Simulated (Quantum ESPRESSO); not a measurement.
# 1T-BiTeBr, 2 layers, AA stacking: a series in the field along the normal, part 3 of 4

Wanted: a table for 1T-BiTeBr, 2 layers, AA stacking against the field along the normal, and what can be fitted to it.

Quantum ESPRESSO 7.5; plane-wave DFT, PBE, GBRV ultrasoft pseudopotentials.

So far. Step 2 (Relaxing cell and ions of the reference):  The last row is no step: it is a fresh SCF in the final cell with a new plane-wave basis, -0 meV from the row before.

**5. Bands along a path, 0 V/Å**

Bands along a path place the edges.

File m0.bands.in:

```
&control
  prefix = 'm0.bands'
  outdir = './out'
  pseudo_dir = './pseudo'
  calculation = 'bands'
  tefield = .true.
  dipfield = .true.
/
&system
  ibrav = 0
  nat = 6
  ntyp = 3
  ecutwfc = 40
  ecutrho = 200
  occupations = 'smearing'
  smearing = 'fd'
  degauss = 0.002
  edir = 3
  emaxpos = 0.97
  eopreg = 0.04
  eamp = 0.0
  nbnd = 34
/
&electrons
  conv_thr = 1e-07
  mixing_beta = 0.4
  electron_maxstep = 120
  mixing_mode = 'local-TF'
/
ATOMIC_SPECIES
  Br  79.9040  br_pbe_v1.4.uspp.F.UPF
  Bi  208.9804  bi_pbe_v1.uspp.F.UPF
  Te  127.6000  te_pbe_v1.uspp.F.UPF
CELL_PARAMETERS angstrom
  4.28002683500000 0.00000000000000 0.00000000000000
  -2.14001341800000 3.70661196800000 0.00000000000000
  0.00000000000000 0.00000000000000 26.42164620000000
ATOMIC_POSITIONS crystal
  Br  0.666666666700 0.333333333300 0.306042879300
  Bi  0.000000000000 0.000000000000 0.375668389800
  Te  0.333333333300 0.666666666700 0.442380237500
  Br  0.666666666700 0.333333333300 0.554405145800
  Bi  0.000000000000 0.000000000000 0.623941618000
  Te  0.333333333300 0.666666666700 0.690651803800
K_POINTS crystal_b
4
  0.0000000000 0.0000000000 0.0000000000 10
  0.5000000000 0.0000000000 0.0000000000 10
  0.3333333333 0.3333333333 0.0000000000 10
  0.0000000000 0.0000000000 0.0000000000 1
```

Launch:

```sh
$ cp -r out/m0.scf.save out/m0.bands.save
$ cp out/m0.scf.xml out/m0.bands.xml
$ OMP_NUM_THREADS=1 mpirun -n 4 pw.x -nk 4 -in m0.bands.in > m0.bands.out
```

The program printed:

```text
[banner, memory and clock lines left out]
Program PWSCF v.7.5 starts

          URL

     Presently no symmetry can be used with electric field

     Atomic positions and unit cell read from directory:
     ./out/m0.bands.save/

     G-vector sticks info

     bravais-lattice index     =            0
     lattice parameter (alat)  =       8.0881  a.u.
     unit-cell volume          =    2828.6557 (a.u.)^3
     number of atoms/cell      =            6
     number of atomic types    =            3
     number of electrons       =        56.00
     number of Kohn-Sham states=           34
     kinetic-energy cutoff     =      40.0000  Ry
     charge density cutoff     =     200.0000  Ry
     Exchange-correlation= SLA  PW   PBE  PBE
                           (   1   4   3   4   0   0   0)

     celldm(1)=   8.088079  celldm(2)=   0.000000  celldm(3)=   0.000000
     celldm(4)=   0.000000  celldm(5)=   0.000000  celldm(6)=   0.000000

     crystal axes: (cart. coord. in units of alat)
               a(1) = (   1.000000   0.000000   0.000000 )
               a(2) = (  -0.500000   0.866025   0.000000 )
               a(3) = (   0.000000   0.000000   6.173243 )

     reciprocal axes: (cart. coord. in units 2 pi/alat)
               b(1) = (  1.000000  0.577350 -0.000000 )
               b(2) = (  0.000000  1.154701  0.000000 )
               b(3) = (  0.000000 -0.000000  0.161989 )

     PseudoPot. # 1 for Br read from file:
     ./pseudo/br_pbe_v1.4.uspp.F.UPF
     Pseudo is Ultrasoft + core correction, Zval =  7.0
     Generated by new atomic code, or converted to UPF format
     Using radial grid of  879 points,  6 beta functions with:
                l(1) =   0
                l(2) =   0
                l(3) =   1
                l(4) =   1
                l(5) =   2
                l(6) =   2
     Q(r) pseudized with  8 coefficients,  rinner =    1.100   1.100   1.100
                                                       1.100   1.100

     PseudoPot. # 2 for Bi read from file:
     ./pseudo/bi_pbe_v1.uspp.F.UPF
     Pseudo is Ultrasoft + core correction, Zval = 15.0
     Generated by new atomic code, or converted to UPF format
     Using radial grid of  899 points,  6 beta functions with:
                l(1) =   0
                l(2) =   0
                l(3) =   1
                l(4) =   1
                l(5) =   2
                l(6) =   2
     Q(r) pseudized with  6 coefficients,  rinner =    1.000   1.000   1.000
                                                       1.000   1.000

     PseudoPot. # 3 for Te read from file:
     ./pseudo/te_pbe_v1.uspp.F.UPF
     Pseudo is Ultrasoft + core correction, Zval =  6.0
     Generated by new atomic code, or converted to UPF format
     Using radial grid of  891 points,  5 beta functions with:
                l(1) =   0
                l(2) =   0
                l(3) =   1
                l(4) =   1
                l(5) =   2
     Q(r) pseudized with  6 coefficients,  rinner =    1.800   1.800   1.800
                                                       1.800   1.800

     atomic species   valence    mass     pseudopotential
     Br                7.00    79.90400     Br( 1.00)
     Bi               15.00   208.98040     Bi( 1.00)
     Te                6.00   127.60000     Te( 1.00)

     No symmetry found

   Cartesian axes

     site n.     atom                  positions (alat units)
         1        Br     tau(   1) = (   0.5000000   0.2886751   1.8892771  )
         2        Bi     tau(   2) = (   0.0000000   0.0000000   2.3190923  )
         3        Te     tau(   3) = (  -0.0000000   0.5773503   2.7309208  )
         4        Br     tau(   4) = (   0.5000000   0.2886751   3.4224778  )
         5        Bi     tau(   5) = (   0.0000000   0.0000000   3.8517433  )
         6        Te     tau(   6) = (  -0.0000000   0.5773503   4.2635615  )

     number of k points=    31  Fermi-Dirac smearing, width (Ry)=  0.0020
                       cart. coord. in units 2pi/alat
        k(    1) = (   0.0000000   0.0000000   0.0000000), wk =   0.0645161
        k(    2) = (   0.0500000   0.0288675   0.0000000), wk =   0.0645161
        k(    3) = (   0.1000000   0.0577350   0.0000000), wk =   0.0645161
        k(    4) = (   0.1500000   0.0866025   0.0000000), wk =   0.0645161
        k(    5) = (   0.2000000   0.1154701   0.0000000), wk =   0.0645161
        k(    6) = (   0.2500000   0.1443376   0.0000000), wk =   0.0645161
        k(    7) = (   0.3000000   0.1732051   0.0000000), wk =   0.0645161
        k(    8) = (   0.3500000   0.2020726   0.0000000), wk =   0.0645161
        k(    9) = (   0.4000000   0.2309401   0.0000000), wk =   0.0645161
        k(   10) = (   0.4500000   0.2598076   0.0000000), wk =   0.0645161
        k(   11) = (   0.5000000   0.2886751   0.0000000), wk =   0.0645161
        k(   12) = (   0.4833333   0.3175426   0.0000000), wk =   0.0645161
        k(   13) = (   0.4666667   0.3464102   0.0000000), wk =   0.0645161
        k(   14) = (   0.4500000   0.3752777   0.0000000), wk =   0.0645161
        k(   15) = (   0.4333333   0.4041452   0.0000000), wk =   0.0645161
        k(   16) = (   0.4166667   0.4330127   0.0000000), wk =   0.0645161
        k(   17) = (   0.4000000   0.4618802   0.0000000), wk =   0.0645161
        k(   18) = (   0.3833333   0.4907477   0.0000000), wk =   0.0645161
        k(   19) = (   0.3666667   0.5196152   0.0000000), wk =   0.0645161
        k(   20) = (   0.3500000   0.5484828   0.0000000), wk =   0.0645161
        k(   21) = (   0.3333333   0.5773503   0.0000000), wk =   0.0645161
        k(   22) = (   0.3000000   0.5196152   0.0000000), wk =   0.0645161
        k(   23) = (   0.2666667   0.4618802   0.0000000), wk =   0.0645161
        k(   24) = (   0.2333333   0.4041452   0.0000000), wk =   0.0645161
        k(   25) = (   0.2000000   0.3464102   0.0000000), wk =   0.0645161
        k(   26) = (   0.1666667   0.2886751   0.0000000), wk =   0.0645161
        k(   27) = (   0.1333333   0.2309401   0.0000000), wk =   0.0645161
        k(   28) = (   0.1000000   0.1732051   0.0000000), wk =   0.0645161
        k(   29) = (   0.0666667   0.1154701   0.0000000), wk =   0.0645161
        k(   30) = (   0.0333333   0.0577350   0.0000000), wk =   0.0645161
        k(   31) = (   0.0000000   0.0000000   0.0000000), wk =   0.0645161

     Dense  grid:   135165 G-vectors     FFT dimensions: (  40,  40, 225)

     Smooth grid:    96645 G-vectors     FFT dimensions: (  36,  36, 216)

     Check: negative core charge=   -0.000003

     The potential is recalculated from file :
     ./out/m0.bands.save/charge-density

     negative rho (up, down):  8.958E-02 0.000E+00

[...]
-23.2854 -23.2691 -23.2628 -23.2560 -23.2534 -22.5561 -22.5410 -22.5348
   -22.5264 -22.5263 -14.7283 -13.8840 -11.4411 -10.7206 -10.1260  -9.4169
    -4.7843  -3.9726  -3.5854  -3.3608  -2.6856  -2.5548  -2.3094  -1.8456
    -1.7449  -1.3412  -0.9554  -0.8857   1.6151   2.4470   2.5536   2.5616
     3.3486   3.5714

          k = 0.4833 0.3175 0.0000 ( 12078 PWs)   bands (ev):

   -23.2852 -23.2691 -23.2629 -23.2561 -23.2534 -22.5559 -22.5409 -22.5349
   -22.5264 -22.5264 -14.7273 -13.8830 -11.4347 -10.7141 -10.1318  -9.4228
    -4.7781  -3.9665  -3.5975  -3.3831  -2.6992  -2.5769  -2.3051  -1.8313
    -1.7621  -1.3368  -0.9763  -0.8616   1.6553   2.4536   2.5014   2.6353
     3.3274   3.5804

          k = 0.4667 0.3464 0.0000 ( 12086 PWs)   bands (ev):

   -23.2847 -23.2688 -23.2633 -23.2564 -23.2535 -22.5554 -22.5407 -22.5353
   -22.5267 -22.5265 -14.7244 -13.8801 -11.4157 -10.6949 -10.1491  -9.4405
    -4.7597  -3.9486  -3.6393  -3.4358  -2.7545  -2.6211  -2.2939  -1.8605
    -1.7434  -1.3266  -1.0187  -0.8111   1.7684   2.3934   2.5451   2.7335
     3.2742   3.6015

          k = 0.4500 0.3753 0.0000 ( 12096 PWs)   bands (ev):

   -23.2838 -23.2685 -23.2639 -23.2569 -23.2536 -22.5545 -22.5403 -22.5359
   -22.5272 -22.5266 -14.7198 -13.8754 -11.3842 -10.6632 -10.1780  -9.4700
    -4.7293  -3.9196  -3.7184  -3.4938  -2.8518  -2.6736  -2.2805  -1.9340
    -1.6888  -1.3188  -1.0561  -0.7572   1.9354   2.3121   2.6172   2.8699
     3.2078   3.6274

          k = 0.4333 0.4041 0.0000 ( 12086 PWs)   bands (ev):

   -23.2826 -23.2679 -23.2648 -23.2575 -23.2538 -22.5534 -22.5397 -22.5367
   -22.5279 -22.5268 -14.7139 -13.8694 -11.3409 -10.6193 -10.2185  -9.5113
    -4.6878  -3.8842  -3.8215  -3.5507  -2.9676  -2.7412  -2.2743  -2.0018
    -1.6437  -1.3199  -1.0724  -0.7110   2.1311   2.2264   2.6889   3.0432
     3.1448   3.6553

          k = 0.4167 0.4330 0.0000 ( 12102 PWs)   bands (ev):

   -23.2812 -23.2673 -23.2658 -23.2582 -23.2539 -22.5520 -22.5390 -22.5376
   -22.5287 -22.5270 -14.7070 -13.8625 -11.2864 -10.5641 -10.2702  -9.5642
    -4.6366  -3.9468  -3.8263  -3.6136  -3.0873  -2.8181  -2.2886  -2.0457
    -1.6109  -1.3252  -1.0768  -0.6747   2.1410   2.3282   2.7614   3.0939
     3.2329   3.6843

          k = 0.4000 0.4619 0.0000 ( 12076 PWs)   bands (ev):

   -23.2796 -23.2672 -23.2663 -23.2590 -23.2541 -22.5505 -22.5390 -22.5378
   -22.5296 -22.5272 -14.6998 -13.8553 -11.2222 -10.4987 -10.3322  -9.6277
    -4.5781  -4.0508  -3.7820  -3.6805  -3.2002  -2.8973  -2.3257  -2.0588
    -1.5824  -1.3332  -1.0847  -0.6473   2.0620   2.5010   2.8364   3.0621
     3.4085   3.7147

          k = 0.3833 0.4907 0.0000 ( 12096 PWs)   bands (ev):

   -23.2780 -23.2685 -23.2655 -23.2599 -23.2543 -22.5491 -22.5401 -22.5369
   -22.5305 -22.5275 -14.6929 -13.8484 -11.1508 -10.4255 -10.4022  -9.6999
    -4.5180  -4.1330  -3.8036  -3.6914  -3.2908  -2.9799  -2.3664  -2.0520
    -1.5530  -1.3514  -1.0957  -0.6302   1.9965   2.6339   2.9060   3.0466
     3.5468   3.7494

          k = 0.3667 0.5196 0.0000 ( 12092 PWs)   bands (ev):

   -23.2765 -23.2698 -23.2645 -23.2608 -23.2545 -22.5476 -22.5414 -22.5357
   -22.5315 -22.5277 -14.6871 -13.8426 -11.0770 -10.4755 -10.3487  -9.7762
    -4.4686  -4.1761  -3.8901  -3.6570  -3.3373  -3.0685  -2.3924  -2.0396
    -1.5240  -1.3823  -1.1019  -0.6244   1.9496   2.7268   2.9517   3.0464
     3.6307   3.7916

          k = 0.3500 0.5485 0.0000 ( 12092 PWs)   bands (ev):

   -23.2752 -23.2711 -23.2635 -23.2616 -23.2546 -22.5464 -22.5425 -22.5346
   -22.5325 -22.5280 -14.6831 -13.8385 -11.0128 -10.5398 -10.2802  -9.8448
    -4.4453  -4.1655  -3.9810  -3.6416  -3.3237  -3.1593  -2.4013  -2.0305
    -1.5029  -1.4125  -1.1024  -0.6266   1.9233   2.7847   2.9652   3.0556
     3.6676   3.8288

          k = 0.3333 0.5774 0.0000 ( 12096 PWs)   bands (ev):

   -23.2745 -23.2717 -23.2628 -23.2623 -23.2547 -22.5458 -22.5430 -22.5336
   -22.5333 -22.5281 -14.6816 -13.8370 -10.9838 -10.5689 -10.2484  -9.8768
    -4.4424  -4.1332  -4.0369  -3.6408  -3.2801  -3.2251  -2.4016  -2.0279
    -1.4976  -1.4225  -1.1020  -0.6292   1.9155   2.8056   2.9649   3.0604
     3.6775   3.8425

          k = 0.3000 0.5196 0.0000 ( 12080 PWs)   bands (ev):

   -23.2760 -23.2702 -23.2641 -23.2613 -23.2544 -22.5472 -22.5416 -22.5352
   -22.5323 -22.5276 -14.6888 -13.8443 -11.0996 -10.4512 -10.3723  -9.7508
    -4.4310  -4.2190  -3.8729  -3.6246  -3.3846  -3.0476  -2.4171  -2.0251
    -1.4850  -1.4155  -1.1000  -0.6087   1.9364   2.7361   2.9670   3.0442
     3.6406   3.8014

          k = 0.2667 0.4619 0.0000 ( 12116 PWs)   bands (ev):

   -23.2778 -23.2684 -23.2653 -23.2612 -23.2541 -22.5488 -22.5399 -22.5365
   -22.5327 -22.5267 -14.7127 -13.8684 -11.3274 -10.6055 -10.2149  -9.5086
    -4.3943  -4.2260  -3.6372  -3.5746  -3.4039  -2.8167  -2.4421  -2.0130
    -1.4693  -1.3700  -1.0814  -0.5493   1.9738   2.5988   2.9224   3.0122
     3.5364   3.7236

          k = 0.2333 0.4041 0.0000 ( 12112 PWs)   bands (ev):

   -23.2788 -23.2672 -23.2658 -23.2614 -23.2542 -22.5496 -22.5387 -22.5372
   -22.5333 -22.5265 -14.7546 -13.9106 -11.5757 -10.8554  -9.9497  -9.2409
    -4.3107  -4.1371  -3.4835  -3.3919  -3.3126  -2.5997  -2.3853  -2.0178
    -1.4426  -1.2732  -1.0503  -0.4707   1.9956   2.4389   2.8359   2.9484
     3.4050   3.6386

          k = 0.2000 0.3464 0.0000 ( 12130 PWs)   bands (ev):

   -23.2790 -23.2670 -23.2658 -23.2615 -23.2553 -22.5496 -22.5382 -22.5374
   -22.5337 -22.5276 -14.8120 -13.9686 -11.8162 -11.0956  -9.6872  -8.9772
    -4.1341  -4.0092  -3.3079  -3.1730  -3.1439  -2.4087  -2.2267  -2.0139
    -1.3775  -1.1590  -1.0173  -0.3850   1.9723   2.2540   2.7522   2.8379
     3.2580   3.5655

          k = 0.1667 0.2887 0.0000 ( 12096 PWs)   bands (ev):

   -23.2785 -23.2677 -23.2651 -23.2611 -23.2573 -22.5489 -22.5386 -22.5370
   -22.5335 -22.5296 -14.8796 -14.0370 -12.0349 -11.3127  -9.4483  -8.7373
    -3.8550  -3.8492  -3.0555  -2.9722  -2.9326  -2.1981  -2.0929  -1.9380
    -1.2605  -1.0469  -0.9817  -0.2974   1.8873   2.0442   2.6638   2.7099
     3.0636   3.4990

          k = 0.1333 0.2309 0.0000 ( 12048 PWs)   bands (ev):

   -23.2776 -23.2692 -23.2638 -23.2608 -23.2594 -22.5478 -22.5398 -22.5358
   -22.5335 -22.5317 -14.9498 -14.1082 -12.2229 -11.4984  -9.2484  -8.5358
    -3.6431  -3.4890  -2.8486  -2.7212  -2.6604  -2.0648  -1.9768  -1.7446
    -1.1293  -0.9864  -0.8664  -0.2175   1.7524   1.8391   2.5080   2.5930
     2.8102   3.3618

          k = 0.1000 0.1732 0.0000 ( 12038 PWs)   bands (ev):

   -23.2767 -23.2711 -23.2626 -23.2619 -23.2597 -22.5468 -22.5414 -22.5355
   -22.5342 -22.5319 -15.0146 -14.1739 -12.3742 -11.6474  -9.0962  -8.3807
    -3.3901  -3.0871  -2.7332  -2.4591  -2.2717  -2.0232  -1.8211  -1.4959
    -1.1126  -0.8781  -0.6934  -0.1667   1.5785   1.6997   2.2952   2.3596
     2.5892   3.0801

          k = 0.0667 0.1155 0.0000 ( 12009 PWs)   bands (ev):

   -23.2759 -23.2731 -23.2640 -23.2605 -23.2593 -22.5460 -22.5432 -22.5372
   -22.5327 -22.5316 -15.0667 -14.2267 -12.4849 -11.7561  -8.9928  -8.2732
    -3.1286  -2.7634  -2.6426  -2.1782  -1.9301  -1.8428  -1.7275  -1.2802
    -1.1350  -0.7568  -0.5343  -0.1668   1.3390   1.6592   1.9640   2.1022
     2.4605   2.7281

          k = 0.0333 0.0577 0.0000 ( 12043 PWs)   bands (ev):

   -23.2754 -23.2747 -23.2650 -23.2594 -23.2591 -22.5455 -22.5447 -22.5383
   -22.5317 -22.5314 -15.1003 -14.2608 -12.5524 -11.8222  -8.9341  -8.2110
    -2.9483  -2.5913  -2.5488  -1.9495  -1.7293  -1.7030  -1.5062  -1.1664
    -1.1458  -0.5813  -0.4342  -0.2320   1.0224   1.6428   1.7542   1.8006
     2.4272   2.5040

          k = 0.0000 0.0000 0.0000 ( 12107 PWs)   bands (ev):

   -23.2754 -23.2754 -23.2654 -23.2591 -23.2591 -22.5454 -22.5454 -22.5387
   -22.5313 -22.5313 -15.1119 -14.2726 -12.5751 -11.8444  -8.9153  -8.1907
    -2.8972  -2.5145  -2.5145  -1.8646  -1.6736  -1.6736  -1.3852  -1.1185
    -1.1185  -0.4026  -0.4026  -0.3582   0.8579   1.5622   1.6994   1.6994
     2.4419   2.4419

     XML data file, pseudopotentials, collected wavefunctions

                                        0.00s GPU  (     231 calls)
[key lines of the parts left out:]
Dipole field          0.0011 Ry au,
```

Wall time 55 s (4 MPI ranks of Arm Neoverse V1, shared host); peak memory 0.57 GiB; 3.6 min of CPU time.

Numbers from this step:

- valence top, on the run's zero: -0.1667 eV
- conduction bottom, on the run's zero: 0.8579 eV
- gap by band count: 1.025 eV

Band numbers count within the set of bands kept for display. The electronic bands at the labelled points (eV, zero at the highest filled level of the SCF mesh; v1 is the highest filled band, c1 the lowest empty one):

```
point     v4     v3     v2     v1    c1    c2    c3    c4
    Γ  -0.91  -0.19  -0.19  -0.15  1.07  1.77  1.91  1.91
    M  -1.53  -1.13  -0.74  -0.67  1.83  2.66  2.77  2.77
    K  -1.29  -1.21  -0.89  -0.42  2.13  3.02  3.18  3.27
    Γ  -0.91  -0.19  -0.19  -0.15  1.07  1.77  1.91  1.91
```

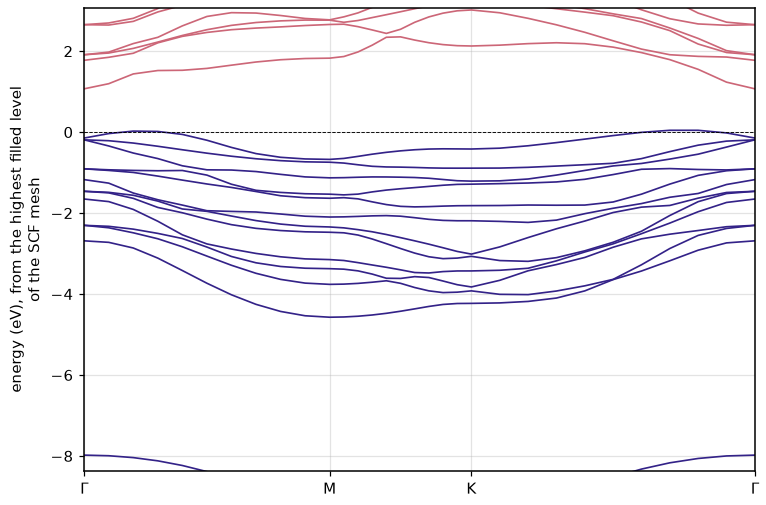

Electronic bands along the path; lines of filled and empty bands in two colours.

Along this path the valence top lies between K and Γ and the conduction bottom at Γ.

**6. Ground state, 0.05 V/Å**

File m1.scf.in:

```
&control
  prefix = 'm1.scf'
  outdir = './out'
  pseudo_dir = './pseudo'
  calculation = 'scf'
  tprnfor = .true.
  tefield = .true.
  dipfield = .true.
/
&system
  ibrav = 0
  nat = 6
  ntyp = 3
  ecutwfc = 40
  ecutrho = 200
  occupations = 'smearing'
  smearing = 'fd'
  degauss = 0.002
  edir = 3
  emaxpos = 0.97
  eopreg = 0.04
  eamp = 0.00097235
  nbnd = 34
/
&electrons
  conv_thr = 1e-09
  mixing_beta = 0.4
  electron_maxstep = 120
  mixing_mode = 'plain'
  startingpot = 'file'
/
ATOMIC_SPECIES
  Br  79.9040  br_pbe_v1.4.uspp.F.UPF
  Bi  208.9804  bi_pbe_v1.uspp.F.UPF
  Te  127.6000  te_pbe_v1.uspp.F.UPF
CELL_PARAMETERS angstrom
  4.28002683500000 0.00000000000000 0.00000000000000
  -2.14001341800000 3.70661196800000 0.00000000000000
  0.00000000000000 0.00000000000000 26.42164620000000
ATOMIC_POSITIONS crystal
  Br  0.666666666700 0.333333333300 0.306042879300
  Bi  0.000000000000 0.000000000000 0.375668389800
  Te  0.333333333300 0.666666666700 0.442380237500
  Br  0.666666666700 0.333333333300 0.554405145800
  Bi  0.000000000000 0.000000000000 0.623941618000
  Te  0.333333333300 0.666666666700 0.690651803800
K_POINTS automatic
  6 6 1 0 0 0
```

Launch:

```sh
$ cp -r out/m0.scf.save out/m1.scf.save
$ OMP_NUM_THREADS=1 mpirun -n 4 pw.x -nk 2 -in m1.scf.in > m1.scf.out
```

The program printed:

```text
[banner, memory and clock lines left out]
Program PWSCF v.7.5 starts
[...]
number of electrons       =        56.00
     number of Kohn-Sham states=           34
     kinetic-energy cutoff     =      40.0000  Ry
     charge density cutoff     =     200.0000  Ry
[...]
number of k points=    20  Fermi-Dirac smearing, width (Ry)=  0.0020
[...]
Dense  grid:   135165 G-vectors     FFT dimensions: (  40,  40, 225)
[...]
The initial density is read from file :
[...]
negative rho (up, down):  8.958E-02 0.000E+00
[...]
Starting wfcs are   34 randomized atomic wfcs
[...]
negative rho (up, down):  8.965E-02 0.000E+00
[...]
estimated scf accuracy    <       0.01053023 Ry
[...]
negative rho (up, down):  8.959E-02 0.000E+00
[...]
estimated scf accuracy    <       0.17622337 Ry
[...]
negative rho (up, down):  8.959E-02 0.000E+00
[...]
estimated scf accuracy    <       0.00008763 Ry
[...]
negative rho (up, down):  8.959E-02 0.000E+00
[...]
estimated scf accuracy    <       0.00004654 Ry
[...]
negative rho (up, down):  8.959E-02 0.000E+00
[...]
estimated scf accuracy    <       0.00002559 Ry
[...]
negative rho (up, down):  8.959E-02 0.000E+00
[...]
estimated scf accuracy    <       0.00000112 Ry
[...]
negative rho (up, down):  8.959E-02 0.000E+00
[...]
estimated scf accuracy    <       0.00000027 Ry
[...]
negative rho (up, down):  8.959E-02 0.000E+00
[...]
estimated scf accuracy    <       0.00000005 Ry
[...]
negative rho (up, down):  8.959E-02 0.000E+00
[...]
estimated scf accuracy    <          6.7E-09 Ry
[...]
negative rho (up, down):  8.959E-02 0.000E+00
[...]
estimated scf accuracy    <          1.2E-09 Ry
[...]
negative rho (up, down):  8.959E-02 0.000E+00
[...]
Computed dipole along edir(3) :
        Dipole                0.3512 Ry au,          0.8927 Debye
        Dipole field          0.0016 Ry au,
        E field amplitude [Ha a.u.]:  9.7235E-04
        Potential amp.       -0.0564 Ry
        Total length         47.9325 bohr
[...]
the Fermi energy is     0.3588 ev
!    total energy              =    -517.45332980 Ry
     estimated scf accuracy    <          4.0E-10 Ry
     smearing contrib. (-TS)   =      -0.00000000 Ry
     internal energy E=F+TS    =    -517.45332980 Ry
[...]
one-electron contribution =   -1827.08215839 Ry
     hartree contribution      =     928.72988031 Ry
     xc contribution           =    -210.31615794 Ry
     ewald contribution        =     591.21524121 Ry
     electric field correction =      -0.00013500 Ry
     convergence has been achieved in  11 iterations
     negative rho (up, down):  8.959E-02 0.000E+00
[...]
Total force =     0.005686     Total SCF correction =     0.000132
[...]
```

Run time: 69 s. Hardware: 4 MPI ranks; peak memory 0.86 GiB.

Numbers from this step:

```
free energy                          : -7040.3112 eV
Fermi energy                         : 0.3588 eV
dipole along the normal              : 0.1859 e·Å
valence top, on the run's zero       : -0.2175 eV
conduction bottom, on the run's zero : 0.8875 eV
gap by band count                    : 1.105 eV
```

(Continued in part 4 of 4.)

[Logs are printed without paths, hosts, clocks, repeated set-up lines and the standing remarks that a program may print on its own settings, such as how far it seeks lower states.]

[Hosts, paths, dates, database ids (printed as entryN), source tags and the programs' standing remarks are cut or masked in the printed files.]

[Maps of the electrostatic potential energy from the unnamed code leave out the sawtooth potential of an applied field or a dipole correction, so their vacuum need not be flat; planar profiles and work functions include it.]
